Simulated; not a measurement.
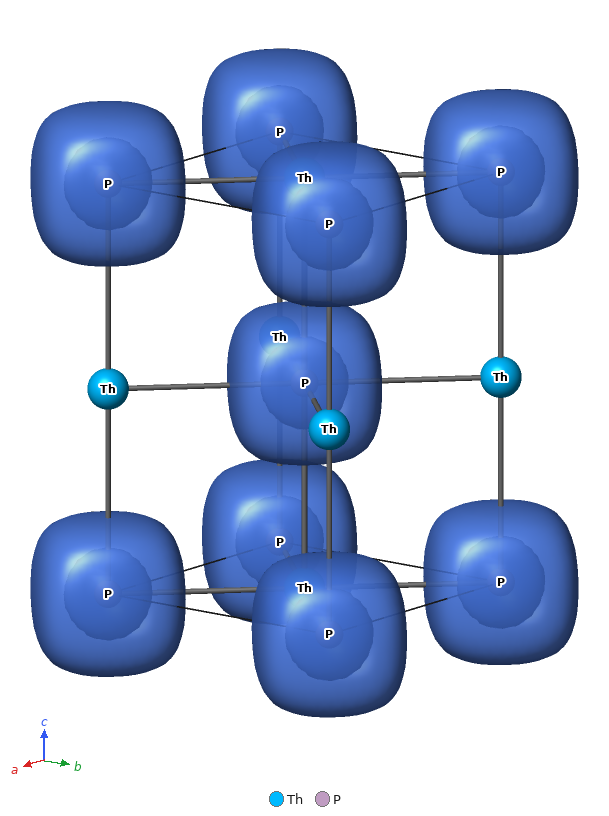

*ThP. Isosurface of the electron localisation function at 0.7 (blue), seen at an oblique angle. Core shells and regions of very low density are left out. Sticks mark near contacts.*

Space group I4/mmm; a generated structure, not necessarily the stable one; built by placing these elements on a known structure type; computed pressure about −2 GPa in this cell; computed without spin polarisation.

All numbers below come from DFT PBE, scalar-relativistic, plane waves, PAW.

What do the ELF domains correspond to?

The ELF exceeds this value in two regions wrapped around P (the valence shell of each), counted in one cell of 4 atoms. Regions shared between cells count once.

Values along the shortest contacts:
Th–P (2.89 Å): the ELF peaks at about 0.80 in the valence shell of P, 0.9 Å from its nucleus, and drops to about 0.25 between the two atoms. Th–P (3.09 Å): the ELF peaks at about 0.80 in the valence shell of P, 0.9 Å from its nucleus, and drops to about 0.20 between the two atoms.

The PBE single point behind this (2 atoms in its input) took 4 s of wall time on 2 threads of AMD EPYC 9R14 (Zen 4), with a peak memory of 0.52 GiB. Command: `dft run input.yaml --threads 2 --pin off --max-ram 5120MiB --backend cpu --events-out ev --progress --plain --runs-dir out`. The host was shared, and the program was a development build.
